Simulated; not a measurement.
# Ca3SiS (model cell, started as antiperovskite): a soft mode frozen in

Wanted: the energy along a soft mode of Ca3SiS (model cell, started as antiperovskite) and the structure at the end.

Main program and level: unnamed code; DFT PBEsol, scalar-relativistic, plane waves, PAW; PAW set soft_1.

The structure was built from a prototype and need not be the compound's stable phase.

## (1) The starting structure

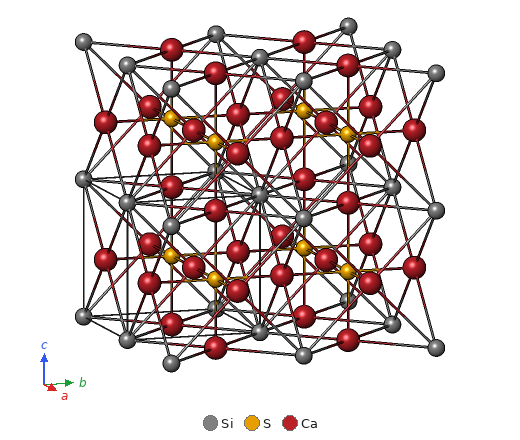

The cell as given, slightly off an axis (silicon grey, sulfur orange, calcium red). 2×2×2 cells are drawn. Some periodic images of atoms are drawn too.

## (2) The dispersion

The cell comes from relaxations at this level that are not shown. Stability and thermal properties need the whole zone. Linear response on a 2×2×2 q mesh gives force constants as far as a supercell of that size would.

input.yaml reads:

```yaml
crystal:
  lattice:
    - [5.1680341995, 0.0, 0.0]
    - [0.0, 5.1680341995, 0.0]
    - [0.0, 0.0, 5.1680341995]
  atoms:
    - { symbol: Si, position: [0.0, 0.0, 0.0] }
    - { symbol: S, position: [0.5, 0.5, 0.5] }
    - { symbol: Ca, position: [0.5, 0.5, 0.0] }
    - { symbol: Ca, position: [0.5, 0.0, 0.5] }
    - { symbol: Ca, position: [0.0, 0.5, 0.5] }
kpoints:
  mp_grid: { grid: [8, 8, 8] }
hamiltonian:
  xc: pbesol
  pseudopotentials: { kind: paw, paw: { folder: soft_1 }, xc_functional: pbe }
scf:
  occupations: { method: methfessel_paxton, width: 0.2 }
output:
  eigenvalues: true
phonons:
  method: dfpt
  qmesh: [2, 2, 2]
  temperatures: { t_max: 1000, t_step: 50 }
  qpath:
    path:
      - [[0.0, 0.0, 0.0], [0.0, 0.5, 0.0], [0.5, 0.5, 0.0], [0.0, 0.0, 0.0], [0.5, 0.5, 0.5], [0.0, 0.5, 0.0]]
      - [[0.5, 0.5, 0.5], [0.5, 0.5, 0.0]]
    npoints: 10
```

The run is started by

```bash
$ dft run input.yaml --threads 8 --pin off --max-ram 16384MiB --backend cpu --events-out ev --progress --plain --runs-dir out
```

Numbers of over 12 decimals in the logs are rounded to 6 here.

The log of the run:

```text
Engine: dft, aarch64-unknown-linux-gnu
Pseudopotentials: kind: paw
Pseudopotential: Si, paw, valence charge 4, recommended cutoff 420 eV (normal), soft_1/Si.paw
Pseudopotential: S, paw, valence charge 6, recommended cutoff 420 eV (normal), soft_1/S.paw
Pseudopotential: Ca, paw, valence charge 10, recommended cutoff 420 eV (normal), soft_1/Ca.paw
Functional definition: PBEsol
  exchange = pbesol_x
  correlation = pbesol_c
Crystal: 5 atoms, lattice volume = 138.031 Å³
Basis set: ecut = 420 eV, 2721 PW (Γ), exchange–correlation on 72×72×72 points (8 copies of the dense FFT grid, shifted against one another)
Bands: 25, of which v1, the nominal top of the filled ones, is band 20 counted from 1 (19 counted from 0)
Symmetry: 48 space group operations
k-points: 35 of 512
Non-local potential: Si, projectors of the file, l = 0: 2, l = 1: 2, l = 2: 1
Non-local potential: S, projectors of the file, l = 0: 2, l = 1: 2, l = 2: 1
Non-local potential: Ca, projectors of the file, l = 0: 3, l = 1: 2, l = 2: 2
PAW form: soft (Blöchl's): semilocal exchange-correlation on the pseudo side does not see the compensation charge
PAW frozen core: Si, regenerated for the run's functional, and the local potential with it (the file was generated under x = pbe(κ = 0.804, μ = 0.219515), c = pbe(β = 0.066725))
PAW frozen core: S, regenerated for the run's functional, and the local potential with it (the file was generated under x = pbe(κ = 0.804, μ = 0.219515), c = pbe(β = 0.066725))
PAW frozen core: Ca, regenerated for the run's functional, and the local potential with it (the file was generated under x = pbe(κ = 0.804, μ = 0.219515), c = pbe(β = 0.066725))
PAW one-centre angular grid: Si, 110 points (default); XC on 64 Gauss nodes
PAW one-centre angular grid: S, 110 points (default); XC on 64 Gauss nodes
PAW one-centre angular grid: Ca, 110 points (default); XC on 64 Gauss nodes
Initial density: superposition of atomic densities (chi_scale 0.1, normalization cell, long waves kept (reshape's long-wave potential 0.00 eV rms))
Initial wavefunctions: pseudopotential atomic-orbital guess
Functional: x = pbesol(κ = 0.804, μ = 0.123457), c = pbesol(β = 0.046)
SCF iter   1: F=—  HF=-6892.202755 eV  |F-HF|=—  |Δ(HF+E_count)|=         —  Δρ=2.49e-2  dr2=1.08e0  ethr=3.10e-3  ⟨swp⟩=9.4  Hψ=10893  notcnv=0
automatic band count: the SCF goes on with 30 bands, as 25 were too few: the levels above may hold too much charge
preconditioner: auto → Kerker (q_TF=auto, 2.219 Å⁻¹)  [metal: Δε(μ)=0.033 eV  Ē_g=5.440 eV  σ=0.200 eV  W_gap=0.14  n_scr=26 (ndim 8)  ℏωp=11.8 eV  f_vac=0.000  D(μ)=0.35/eV (n_scr^D=0)]
SCF iter   2: F=—  HF=-6891.934445 eV  |F-HF|=—  |Δ(HF+E_count)|=   2.68e-1  S|Δr|=    0.00e0  Δρ=1.33e-2  dr2=3.14e-1  ethr=2.71e-3  ⟨swp⟩=2.9  Hψ=1954  notcnv=0  defer=103
SCF iter   3: F=—  HF=-6891.887215 eV  |F-HF|=—  |Δ(HF+E_count)|=   4.72e-2  S|Δr|=    0.00e0  Δρ=4.05e-3  dr2=3.48e-2  ethr=7.86e-4  ⟨swp⟩=3.0  Hψ=1876  notcnv=0  defer=103
SCF iter   4: F=—  HF=-6891.888573 eV  |F-HF|=—  |Δ(HF+E_count)|=   1.36e-3  S|Δr|=    0.00e0  Δρ=5.71e-4  dr2=8.95e-4  ethr=8.71e-5  ⟨swp⟩=2.0  Hψ=1181  notcnv=0  defer=103
SCF iter   5: F=—  HF=-6891.888533 eV  |F-HF|=—  |Δ(HF+E_count)|=   3.93e-5  S|Δr|=    0.00e0  Δρ=1.82e-4  dr2=8.07e-5  ethr=2.24e-6  ⟨swp⟩=2.4  Hψ=1491  notcnv=0  defer=103
SCF iter   6: F=—  HF=-6891.888513 eV  |F-HF|=—  |Δ(HF+E_count)|=   2.06e-5  S|Δr|=    0.00e0  Δρ=4.68e-5  dr2=8.22e-6  ethr=2.02e-7  ⟨swp⟩=2.0  Hψ=1079  notcnv=0  defer=103
SCF iter   7: F=—  HF=-6891.888509 eV  |F-HF|=—  |Δ(HF+E_count)|=   3.74e-6  S|Δr|=    0.00e0  Δρ=1.50e-5  dr2=3.30e-7  ethr=2.05e-8  ⟨swp⟩=2.0  Hψ=1201  notcnv=0  defer=103
SCF iter   8: F=—  HF=-6891.888510 eV  |F-HF|=—  |Δ(HF+E_count)|=   6.80e-7  S|Δr|=    0.00e0  Δρ=3.12e-6  dr2=1.26e-8  ethr=8.25e-10  ⟨swp⟩=2.8  Hψ=1578  notcnv=0  defer=103
SCF iter   9: F=—  HF=-6891.888510 eV  |F-HF|=—  |Δ(HF+E_count)|=   1.76e-9  S|Δr|=    0.00e0  Δρ=6.55e-7  dr2=7.82e-10  ethr=3.14e-11  ⟨swp⟩=2.6  Hψ=1604  notcnv=0  defer=103
SCF iter  10: F=—  HF=-6891.888510 eV  |F-HF|=—  |Δ(HF+E_count)|=  1.70e-10  S|Δr|=    0.00e0  Δρ=1.64e-7  dr2=4.13e-11  ethr=1.95e-12  ⟨swp⟩=1.3  Hψ=971  notcnv=0  defer=103
[...]
SCF 1 converged in 11 iterations: F = -6891.888510 eV  dr2 = 6.98e-13
  greatest PAW one-centre occupation: 0.995 electrons in one spin orbital (limit 2), on the Ca atom at site 4 (counted from 0), in its partial waves of l = 0
Initial density: read from a saved state, or passed on in memory by an earlier SCF of this step, an earlier step, the calling program or the single point that the run made first
[...]
eigensolver tolerance schedule: the retry pair's looser diagonalisation over-reported the residual by 264701.66 of it (diagonalisation noise at an unbounded share of the residual, at the tolerance the schedule requests for it); recorded, not acted on — ethr = c·dr2/N_el stays at c = 1.0e-1
preconditioner: auto → Kerker (q_TF=auto, 2.219 Å⁻¹)  [metal: Δε(μ)=0.025 eV  Ē_g=4.991 eV  σ=0.200 eV  W_gap=0.11  n_scr=26 (ndim 8)  ℏωp=11.8 eV  f_vac=0.000  D(μ)=0.30/eV (n_scr^D=0)]
[...]
SCF 2 converged in 6 iterations: F = -6891.888510 eV  dr2 = 8.30e-12
  greatest PAW one-centre occupation: 0.995 electrons in one spin orbital (limit 2), on the Ca atom at site 3 (counted from 0), in its partial waves of l = 0
k-points: 75 of 512 (irreducible under 8 space group operations, time reversal used)
[...]
preconditioner: auto → Resta (q_TF=auto, 2.219 Å⁻¹)  ε∞=6.6  [insulator: Δε(μ)=0.025 eV  Ē_g=4.998 eV  n_scr=26 (ndim 8)  ℏωp=11.8 eV  f_vac=0.000  ε∞_Penn≈6.6]
[...]
SCF iter   4: F=—  HF=-6891.889457 eV  |F-HF|=—  |Δ(HF+E_count)|=   2.24e-7  Δρ=4.30e-6  dr2=3.90e-8  ethr=1.70e-9  ⟨swp⟩=2.0  Hψ=2357  notcnv=0  defer=158
SCF iter   5: F=—  HF=-6891.889457 eV  |F-HF|=—  |Δ(HF+E_count)|=   1.39e-8  Δρ=9.40e-7  dr2=1.77e-9  ethr=9.76e-11  ⟨swp⟩=2.0  Hψ=3071  notcnv=0  defer=158
SCF iter   6: F=-6891.889457 eV  HF=-6891.889457 eV  |F-HF|=1.73e-11  |Δ(HF+E_count)|=  7.28e-11  Δρ=2.27e-7  dr2=7.54e-11  ethr=1.00e-12  ⟨swp⟩=10.6  Hψ=11040  notcnv=0
SCF 3 converged in 6 iterations: F = -6891.889457 eV  dr2 = 7.54e-11
NSCF: frozen V_eff on 7 k-points
DFPT response loops at Γ: preconditioner auto → Resta (q_TF=auto, 2.219 Å⁻¹)  ε∞=53.2 (no band partly filled); β = 1.00, the filter's whole step (`scf.mixing.beta` (0.50) is not read by the response loops at its default; to damp them type it under 1.00, their step now; it binds the ground state too); Broyden in place of MSR1
[...]
NSCF: frozen V_eff on 250 k-points
DFPT response loops at q = (0, 0, -0.5) (fractional): mixed as the last ones told, above
NSCF: frozen V_eff on 250 k-points
DFPT response loops at q = (0, -0.5, -0.5) (fractional): mixed as the last ones told, above
NSCF: frozen V_eff on 250 k-points
DFPT response loops at q = (-0.5, -0.5, -0.5) (fractional): mixed as the last ones told, above
SCF converged after 11 iterations
Stability not checked: this state was not tested for a lower state beside it, because cold or Methfessel-Paxton smearing, or corrected tetrahedra, fill the levels in a way that the test cannot read (fill_not_monotonic; see scf.lower_state_search)
Free energy (F): -6891.888510 eV
Harris-Foulkes:  -6891.888510 eV  (|F-HF|=0.00e0)
Internal energy: -6891.892730 eV  (E = F + TS)
E sigma→0 (E₀):  -6891.889565 eV
Entropy (-TS):   0.004220 eV (0.844 meV/atom)
Fermi energy:    6.873429 eV
Step filling:    the computed levels leave a gap of 0.0252 eV = 0.1 smearing widths at the electron count; against every level under it full and every level over it empty, smearing changes F+E_penalty+E_count by +0.958 meV and its σ→0 estimate by -0.097 meV
--- Per-component energies (eV) ---
  E_band       = -464.201973
  E_kinetic    = 908.805541
  E_local      = -2753.553046  (includes V_loc(G=0)·N_el)
  E_nonlocal   = 329.847953
  E_hartree    = 941.327436
  E_xc         = -523.317746
  E_vxc        = -603.869660  (∫ρ·V_xc dr)
  E_paw        = -3620.647935  (= ΣΔE_a)
  E_vpaw       = -228.087648  (= ΣTr[D̂ρ^β])
  E_aug_tail   = 0.000024  (compensation charges beyond the density's cutoff)
  E_ewald      = -2174.804850
  E_core_change = 0.449893  (= ΣΔE_core)
  E_smearing   = 0.004220  (= −TS)
  E_closure    = -0.000000  (closes the sum)
  Σ components = -6891.888510   (vs F -6891.888510, Δ=0.00e0)
--- Band table (eV; the first three rows and the last of 35) ---
  k-point 0: bands = [... 16 lower, 2.5066, 6.8594, 6.8594, 6.8594, 6.8846, 6.8846, 6.8846, 6.9484, ... 6 higher]
  k-point 1: bands = [... 16 lower, 2.4859, 5.9949, 6.4739, 6.4739, 6.9199, 7.0458, 7.2626, 7.3910, ... 6 higher]
  k-point 2: bands = [... 16 lower, 2.4371, 5.1399, 6.1973, 6.1973, 7.0123, 7.3192, 7.6046, 8.0050, ... 6 higher]
  k-point 34: bands = [... 16 lower, 0.9970, 5.3723, 5.3723, 5.3723, 7.9578, 7.9578, 7.9578, 9.1383, ... 6 higher]
--- Phonons (Γ-DFPT): 4 representative perturbations + reference (Σ response iterations 12) ---
  ASR residual: 4.676e-5 → 0.000e0 eV/Å²; symmetrization residual: 3.001e-6 eV/Å²
  ASR residual per site (eV/Å²): 4.65e-7 4.68e-5 3.73e-5 3.73e-5 3.73e-5
  Γ frequencies (cm⁻¹): -78.83 -78.83 -78.83 0.00 0.00 0.00 42.08 42.08 42.08 154.75 154.75 154.75 401.04 401.04 401.04
  Unit cell's response to a homogeneous field, on a k mesh of 12×12×12: 1 representative field direction (Σ response iterations 10)
  ε∞ (high-frequency dielectric tensor):
       46.672906    -0.000000     0.000000
       -0.000000    46.672906     0.000000
        0.000000     0.000000    46.672906
  ε⁰ (static dielectric tensor): not given — the deck does not say what the cell's rigid motions are, and on a molecule in a box or a wire the rigid rotations would enter the sum over the modes at Γ. For a crystal or a slab, whose only rigid motions are the translations, set phonons.rigid_motions: translations.
  Born effective charges Z* (e; rows j = field, columns β = displacement):
    site 0:
        -5.97735   -0.00000    0.00000
        -0.00000   -5.97735    0.00000
        -0.00000    0.00000   -5.97735
    site 1:
        -5.01807   -0.00000    0.00000
         0.00000   -5.01807    0.00000
         0.00000    0.00000   -5.01807
    site 2:
         3.96100   -0.00000    0.00000
         0.00000    3.96100    0.00000
         0.00000    0.00000    3.07341
    site 3:
         3.96100    0.00000   -0.00000
         0.00000    3.07341    0.00000
        -0.00000    0.00000    3.96100
    site 4:
         3.07341    0.00000    0.00000
        -0.00000    3.96100    0.00000
        -0.00000    0.00000    3.96100
  Z* charge neutrality: 2.202e-6 e pre-enforcement
  k-mesh period / interband length: 62.0 Å / 9.24 Å = 6.71 at k = (0.0000, 0.0000, 0.0000), direct gap 0.023 eV — UNDER 14: by this measure the k-mesh is too coarse for the response
  optical modes at Γ without the LO–TO term, one row a degenerate level:
      ω (cm⁻¹)  modes    IR ((D/Å)²/amu)
        -78.83      3           156.4951
         42.08      3             0.0000
        154.75      3             0.4308
        401.04      3            55.9874
  optical modes at Γ + LO–TO along q̂ = [1.0000, 0.0000, 0.0000]:
      ω (cm⁻¹)  modes    IR ((D/Å)²/amu)
        -78.83      2           104.3301
         42.08      3             0.0000
        101.59      1            47.4145
        154.75      2             0.2872
        155.08      1             0.6352
        401.04      2            37.3250
        409.51      1            22.9214
  optical modes at Γ + LO–TO along q̂ = [0.0000, 1.0000, 0.0000]:
      ω (cm⁻¹)  modes    IR ((D/Å)²/amu)
        -78.83      2           104.3301
         42.08      3             0.0000
        101.59      1            47.4145
        154.75      2             0.2872
        155.08      1             0.6352
        401.04      2            37.3250
        409.51      1            22.9214
  optical modes at Γ + LO–TO along q̂ = [0.0000, 0.0000, 1.0000]:
      ω (cm⁻¹)  modes    IR ((D/Å)²/amu)
        -78.83      2           104.3301
         42.08      3             0.0000
        101.59      1            47.4145
        154.75      2             0.2872
        155.08      1             0.6352
        401.04      2            37.3250
        409.51      1            22.9214
--- Phonons (arbitrary-q DFPT): 4 irreducible q on the 2×2×2 mesh ---
  q = [0.0000, 0.0000, 0.0000] (star 1, of the zone-centre solve; hermiticity 4.63e-7, symmetrization 1.56e-13): -78.83 -78.83 -78.83 -0.00 0.00 0.00 42.08 42.08 42.08 154.75 154.75 154.75 401.04 401.04 401.04
  q = [0.0000, 0.0000, -0.5000] (star 3, 9 solved perturbations in 975 linear systems a pass and spin channel, the states on 125 of 512 k-point pairs; hermiticity 7.01e-7, symmetrization 1.45e-7): -44.05 -44.05 -21.35 -21.35 24.56 94.79 94.79 111.83 128.55 134.00 134.00 311.04 318.08 401.90 401.90
  q = [0.0000, -0.5000, -0.5000] (star 3, 9 solved perturbations in 975 linear systems a pass and spin channel, the states on 125 of 512 k-point pairs; hermiticity 4.79e-7, symmetrization 1.94e-8): -106.52 -58.90 -58.90 48.90 48.90 60.64 114.76 126.58 126.58 161.69 286.33 309.84 309.84 341.25 401.84
  q = [-0.5000, -0.5000, -0.5000] (star 1, 4 solved perturbations in 350 linear systems a pass and spin channel, the states on 125 of 512 k-point pairs; hermiticity 3.37e-7, symmetrization 2.18e-8): -104.72 -104.72 -104.72 -29.22 -29.22 -29.22 159.66 159.66 159.66 286.81 286.81 310.72 310.72 310.72 349.44
  sum rule: each row above includes the acoustic sum rule's correction from the zone centre's row sums; it moved no ω² by more than (0.63 cm⁻¹)²
  mesh force constants: q→R imaginary residual 2.34e-18; ASR residual 4.676e-5 → 0.000e0 eV/Å²; symmetrization residual 1.066e-14 eV/Å²
  interpolated dispersion: 63 rows × 15 modes
  density of states and harmonic sums: on the 12×12×12 q-mesh, interpolated from the force constants of a 2×2×2 supercell (with the dipole–dipole term)
  largest difference from the sums on the solved wave vectors: F 2.51e-1 eV, S 3.35e-4 and C_V 8.47e-5 eV/K
  zero-point energy: 0.139566 eV/cell   skipped modes (ω ≤ 0): 274, of them read as no rigid motion or as one in doubt: 271 (3.140e0 modes/cell left out, lowest -106.52 cm⁻¹)   left out of the sums: 2.09e-1 of the cell's modes: C_V's classical limit lies that fraction below 3 k_B per atom; for a crystal, a wire or a layer, F and S can be off by more, and a phonons.interpolated_qmesh denser along its periods is the remedy for the sampling
```

Wall time 2.4 min (8 threads of Arm Neoverse V2, shared host); peak memory 2.6 GiB; 19 min of CPU time.

This step gave:

- volume per atom: 27.61 Å³
- gap on the k-mesh: 0.02521 eV
- sum-rule residual before enforcement: 4.68e-5 eV/Å²
- lowest frequency on the path: -106.5 cm⁻¹
- point group: m-3m
- highest frequency on the path or at a solved wavevector: 409.5 cm⁻¹
- highest optical mode at the zone centre (no LO-TO term): 401.0 cm⁻¹
- lowest optical zone-centre mode: -78.83 cm⁻¹
- lowest mode on the q mesh (acoustic modes at Γ apart): -106.5 cm⁻¹

Frequencies (cm⁻¹) solved at each irreducible wavevector; negative means imaginary. Frequencies by wavevector, by row:

```csv
q in reciprocal lattice units,star,mode 1,mode 2,mode 3,mode 4,mode 13,mode 14,mode 15
0 0 0,1,-78.8,-78.8,-78.8,0,401,401,401
0 0 -0.5,3,-44,-44,-21.4,-21.4,318.1,401.9,401.9
0 -0.5 -0.5,3,-106.5,-58.9,-58.9,48.9,309.8,341.2,401.8
-0.5 -0.5 -0.5,1,-104.7,-104.7,-104.7,-29.2,310.7,310.7,349.4
```

Interpolated from a 2×2×2 q mesh. The phonon branches at the labelled points (cm⁻¹):

```csv
point,branch 1,branch 2,branch 3,branch 4,branch 12,branch 13,branch 14,branch 15
Γ,-79,-79,0,0,155,401,401,410
X,-44,-44,-21,-21,311,318,402,402
M,-106,-59,-59,49,310,310,341,402
Γ,-79,-79,0,0,155,401,401,410
R,-105,-105,-105,-29,311,311,311,349
X,-44,-44,-21,-21,311,318,402,402
jump to R,-105,-105,-105,-29,311,311,311,349
M,-106,-59,-59,49,310,310,341,402
```

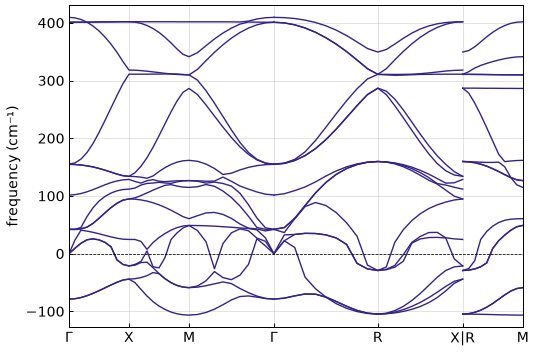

Phonon branches along the path.

Symmetry leaves 4 wavevectors to solve. The lowest mode among them, the acoustic zeros apart, lies at q = (0, -0.5, -0.5) and is imaginary, 106.5i cm⁻¹, so the energy falls along it.

## (3) The mode frozen in, largest atomic shift 0 Å

The mode followed lies at q = (0, -0.5, -0.5) with frequency 106.5i cm⁻¹, the softest among the wavevectors solved. At small amplitude the distorted cell has space group no. 127 by a symmetry search on the positions. The undistorted cell that holds it gives the zero of energy on the same k mesh.

System of this step: Ca3SiS (model cell, started as antiperovskite). Symmetry: Pm-3m, No. 221, cubic system. Conventional cell: a = 5.168 Å, b = 5.168 Å, c = 5.168 Å, α = 90.00°, β = 90.00°, γ = 90.00°. Nearest to Si lie 12 Ca at 3.65 Å. Nearest to S lie 6 Ca at 2.58 Å. Nearest to Ca lie 2 S at 2.58 Å and 8 Ca at 3.65 Å and 4 Si at 3.65 Å. Nearest to Ca lie 2 S at 2.58 Å and 4 Si at 3.65 Å and 8 Ca at 3.65 Å. Farther neighbours and most contacts between anions are not listed.

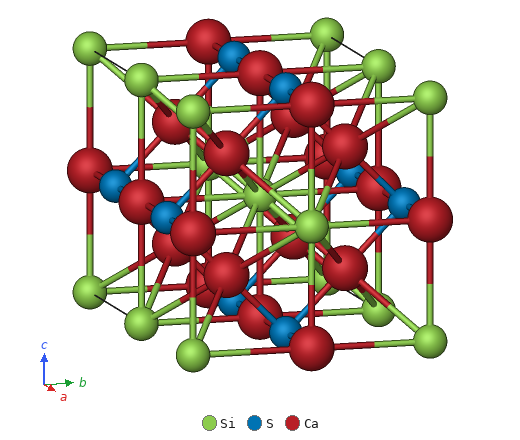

The cell of this step (silicon green, sulfur blue, calcium red). 2×1×1 cells are drawn. Some periodic images of atoms are drawn too.

input.yaml reads:

```yaml
crystal:
  lattice:
    - [-5.1680341995, 0.0, 0.0]
    - [0.0, -5.1680341995, -5.1680341995]
    - [0.0, -5.1680341995, 5.1680341995]
  atoms:
    - { symbol: Si, position: [1.0, 0.5, 0.5] }
    - { symbol: Si, position: [1.0, 1.0, 1.0] }
    - { symbol: S, position: [0.5, 0.0, 0.5] }
    - { symbol: S, position: [0.5, 0.5, 0.0] }
    - { symbol: Ca, position: [0.5, 0.75, 0.75] }
    - { symbol: Ca, position: [0.5, 0.25, 0.25] }
    - { symbol: Ca, position: [0.5, 0.25, 0.75] }
    - { symbol: Ca, position: [0.5, 0.75, 0.25] }
    - { symbol: Ca, position: [0.0, 0.0, 0.5] }
    - { symbol: Ca, position: [0.0, 0.5, 0.0] }
kpoints:
  mp_grid: { grid: [8, 6, 6] }
hamiltonian:
  xc: pbesol
  pseudopotentials: { kind: paw, paw: { folder: soft_1 }, xc_functional: pbe }
scf:
  occupations: { method: methfessel_paxton, width: 0.2 }
output:
  forces: true
  stress: true
  eigenvalues: true
```

The log of the run:

```text
[...]
Crystal: 10 atoms, lattice volume = 276.062 Å³
Basis set: ecut = 420 eV, 5425 PW (Γ), exchange–correlation on 72×100×100 points (8 copies of the dense FFT grid, shifted against one another)
Bands: 50, of which v1, the nominal top of the filled ones, is band 40 counted from 1 (39 counted from 0)
Symmetry: 32 space group operations
[...]
k-points: 50 of 288
[...]
k-point 0: bands = [... 36 lower, 6.1300, 6.8594, 6.8599, 6.8599, 6.8835, 6.8842, 6.8842, 6.9479, ... 6 higher]
  k-point 1: bands = [... 36 lower, 6.1090, 6.1374, 6.3933, 6.4921, 6.9325, 7.0183, 7.1636, 7.3398, ... 6 higher]
  k-point 2: bands = [... 36 lower, 5.4694, 5.9600, 6.0803, 6.2365, 7.0711, 7.2891, 7.4411, 7.5189, ... 6 higher]
  k-point 49: bands = [... 36 lower, 5.1471, 5.1471, 6.1307, 6.1307, 7.8072, 7.8072, 7.8079, 7.8079, ... 6 higher]
[key lines of the parts left out:]
SCF converged after 8 iterations
Free energy (F): -13783.777294 eV
Fermi energy:    6.874550 eV
P = ⅓ Tr σ = 0.0037 GPa (0.037 kbar)
```

Elapsed: 4.7 s, on 8 threads; peak memory 1.1 GiB; 36 s of CPU time.

This step gave:

* pressure: 0.003733 GPa
* gap on the k-mesh: 0.02362 eV
* energy from the undistorted cell: 0 meV/atom

The run ends at a pressure of 0.00 GPa.

(Part 1 of 3 ends here.)

[Logs are printed without paths, hosts, clocks, repeated set-up lines and the standing remarks that a program may print on its own settings, such as how far it seeks lower states.]

[Hosts, paths, dates, database ids (printed as entryN), source tags and the programs' standing remarks are cut or masked in the printed files.]
